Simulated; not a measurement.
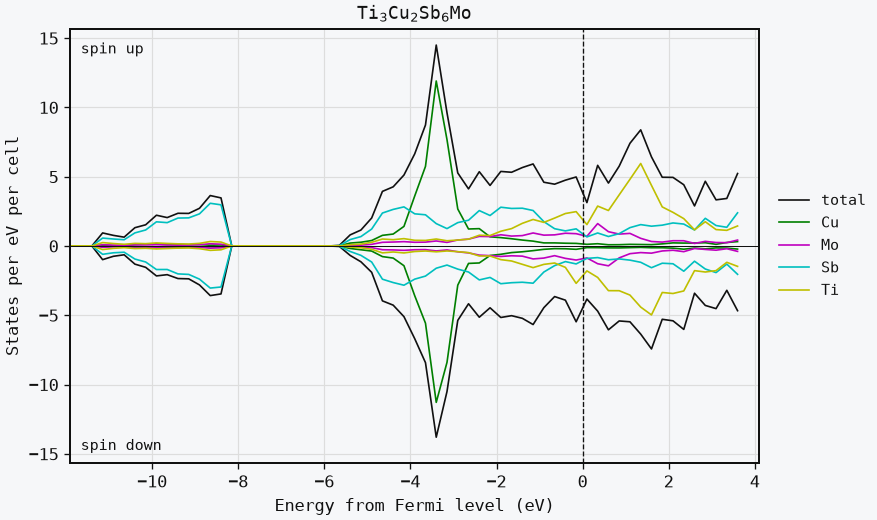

Density of states. Energies are counted from the Fermi level. The partial curves are projected on Löwdin-orthogonalised atomic shells. Spin-down states are drawn negative.

The input:

```
crystal:
  lattice:
    - [7.871164, -0.003773, -0.005985]
    - [-0.001887, 3.921546, -0.003545]
    - [3.928989, -0.009697, 8.640164]
  atoms:
    - { symbol: Sb, position: [0.334309, 0.527621, 0.352065] }
    - { symbol: Sb, position: [0.823718, 0.406143, 0.386628] }
    - { symbol: Sb, position: [0.437184, 0.953525, 0.622262] }
    - { symbol: Sb, position: [0.930099, 0.016372, 0.617279] }
    - { symbol: Ti, position: [0.123184, 0.478739, 0.738821], spin: 1.0 }
    - { symbol: Ti, position: [0.644087, 0.506943, 0.68974], spin: -1.0 }
    - { symbol: Ti, position: [0.112968, 0.988232, 0.271225], spin: 1.0 }
    - { symbol: Mo, position: [0.650438, 0.059851, 0.290934], spin: 2.0 }
    - { symbol: Sb, position: [0.250897, 0.473304, 0.021417] }
    - { symbol: Sb, position: [0.75598, 0.505299, 0.001027] }
    - { symbol: Cu, position: [0.015749, 0.00251, 0.994245], spin: -1.0 }
    - { symbol: Cu, position: [0.511882, 0.986559, 0.004196], spin: 1.0 }
kpoints:
  mp_grid: { grid: [3, 5, 2], shift: [0.5, 0.5, 0.5] }
magnetization:
  spin_polarized: true
scf:
  occupations: { method: methfessel_paxton, width: 0.0191 }
  lower_state_search: "off"
  max_iter: 200
hamiltonian:
  pseudopotentials: { kind: paw }
  xc: pbe
  hubbard:
    sites:
      - { species: Cu, l: d, u_eff: 2.51 }
      - { species: Ti, l: d, u_eff: 1.37 }
    projectors: all-electron-ortho-atomic
basis:
  ecutwfc: 420
  fft_grid_basis: typed
output:
  forces: true
  stress: true
  eigenvalues: true
  bader: true
  populations: true
  elf: true
  write_potential: true
  volumetric_format: npy
  dos:
    e_range: [-12, 8]
    de: 0.05
    projected: { site_lists: { Cu: [Cu], Mo: [Mo], Sb: [Sb], Ti: [Ti] } }
checkpoint:
  read: saved_state
```

Question: What is the density of states at the Fermi level?

Answer: It is a metal. The density of states at the Fermi level is about 8.7 per eV and cell (mean within 0.25 eV), or 0.73 per atom.

Question: What carries the states at the Fermi level?

Answer: By projected weight, the states within 0.3 eV of the Fermi level are Ti (50 %), Sb (25 %) and Mo (20 %).

The atoms aren't at rest in this cell (largest force 6.5 eV/Å), so the relaxed material can differ.

Run time: the run behind this (12 atoms in its input) took 5.8 min (wall time) on 2 threads (processor not recorded). The program was a development build.
